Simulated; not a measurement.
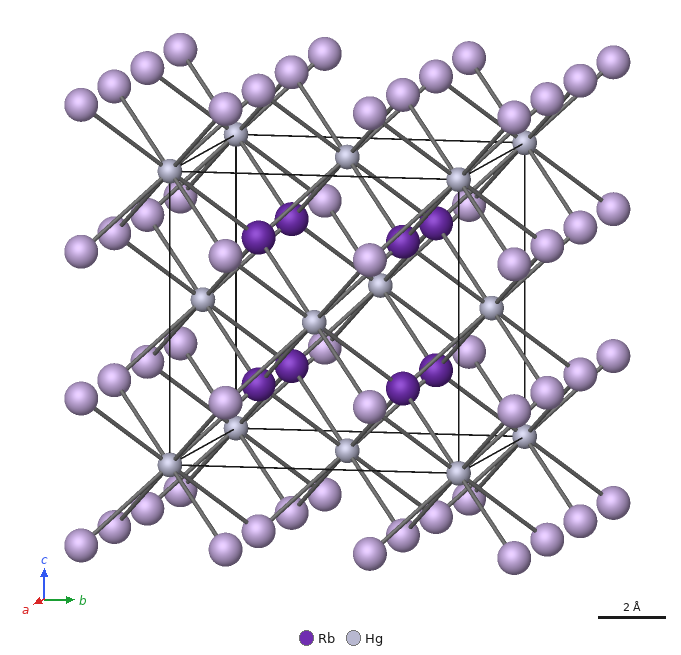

This ball-and-stick model is shown slightly off an axis. Atoms at the boundary of the conventional unit cell (the box) are drawn once for each face, edge or corner they touch. Periodic images bonded to atoms of the box are shown as well, in fainter colours.

Rb$_{2}$Hg, antifluorite, space group Fm-3m (No. 225), a = 8.947 Å, b = 8.947 Å, c = 8.947 Å, α = 90.00°, β = 90.00°, γ = 90.00°. The model was built from a random cell made by a generator, so it need not be a real form of the compound. Earlier steps of the study may have refined or changed the cell and positions. It was the input of a calculation with the program.

This one geometry was computed with an electronic-structure code (DFT, plane waves, PAW) at three levels of theory: PBEsol, r2SCAN and PBE.

How does the band gap change with the level of theory?

Answer. All levels give a metal.

Collect the results in a table.

Answer.
| level | cutoff (eV) | k-mesh of the run's cell | gap (eV) | pressure (GPa) |
| --- | --- | --- | --- | --- |
| PBEsol | 420 | 10×10×10 | metal | -0.5 |
| r2SCAN | 500 | 10×10×10 | metal | -0.3 |
| PBE | 420 | 10×10×10 | metal | 0.0 |

Gaps are taken on the k-mesh, the band path or extra points of each run.

Wall times with 3 atoms in the input: PBE single point, 36 s; PBEsol single point, 38 s; r2SCAN single point, 68 s. They ran on one thread of Intel Xeon Platinum 8488C (Sapphire Rapids). This isn't a like-for-like benchmark. The hosts were shared, so the times are rough. The program was a development build.
